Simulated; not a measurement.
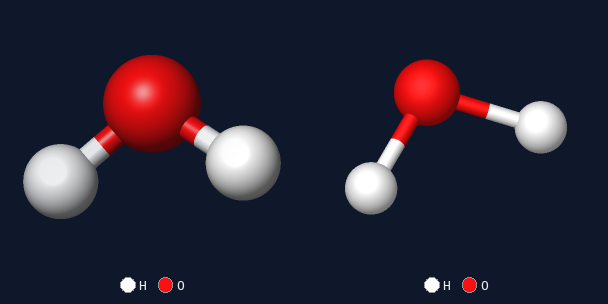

The same structure drawn twice, from different directions.

> What is the molecular formula?

H₂O, 3 atoms: 2 hydrogen and 1 oxygen.

> How many bonds of each kind are drawn?

2 O–H. Sticks follow a distance rule.

> Which point group does it belong to?

C2v.

More results for the same structure follow; atom numbers are the same in all pictures, views and colours differ. The geometry was computed by an optimisation with PBE0-D4/def2-TZVP.

Shape

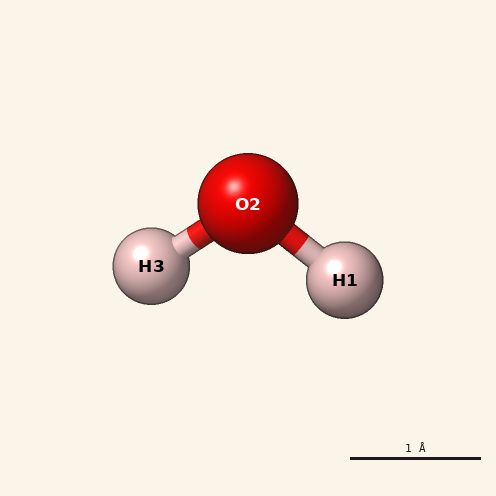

Give the bond lengths.

| bond | length (Å) |
| --- | --- |
| H1–O2 | 0.960 |
| O2–H3 | 0.960 |

Thermal motion

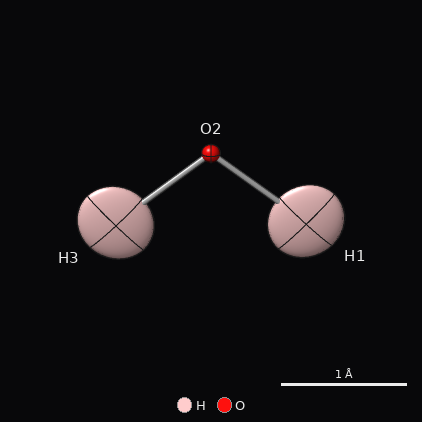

Displacement ellipsoids at the 50 % level, enlarged 3 times, from the internal vibrations of the free molecule (harmonic, no overall translation or rotation; no half-axis is drawn under 0.075 Å). Vibrations computed with RKS PBE0-D4/def2-TZVP. Temperature: 400 K.

List U_eq and the three principal root-mean-square amplitudes for each kind of atom.

| atom | U_eq (Å²) | rms amplitudes (Å) |
| --- | --- | --- |
| H1, H3 | 0.0029 | 0.000, 0.063, 0.069 |
| O2 | 0.00003 | 0.000, 0.004, 0.008 |

Dipole moment

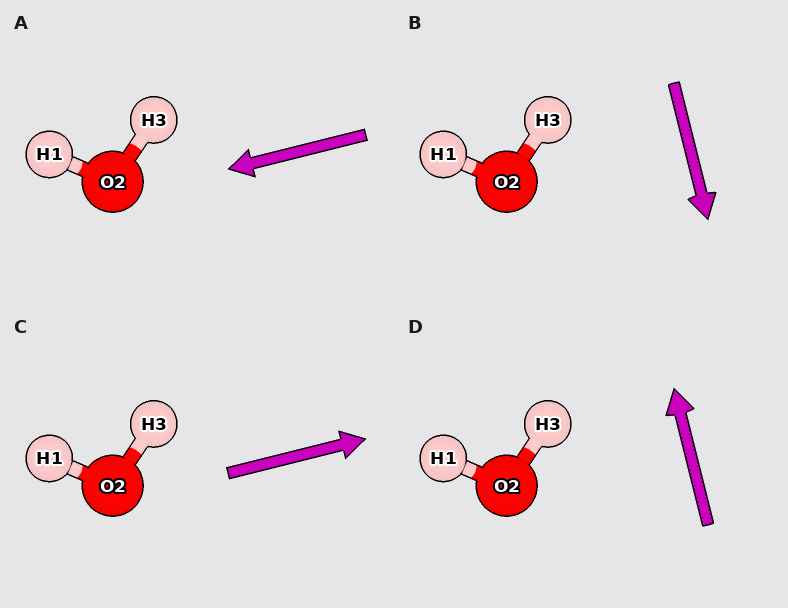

The same molecule four times, each with an arrow. Properties computed with RKS PBE0-D4/def2-TZVP.

> Which arrow points along the dipole moment, from the negative to the positive end?

D. The dipole moment is 2.07 D; it points from the side of O2 to the side of H1, H3 (the outermost atoms at the two ends).

Electronic properties

Properties computed with RKS PBE0-D4/def2-TZVPP.

> Give the LUMO energy (Kohn–Sham orbital) at this level.

0.85 eV.

> What is the HOMO energy (Kohn–Sham orbital)?

−8.90 eV.

Wall-clock times with 3 atoms in the input: PBE0-D4/def2-TZVPP, 0.25 s; PBE0-D4/def2-TZVP vibrational analysis, 0.9 s; PBE0-D4/def2-TZVP relaxation, 1.2 s. They ran on 4 threads of Arm Neoverse N1. Launch command: `dft run in.yaml --threads 4 --pin off --events-out ev --progress --plain --max-ram 9574MiB`. This isn't a like-for-like benchmark. The hosts were shared, so the times are rough. The program was a development build.
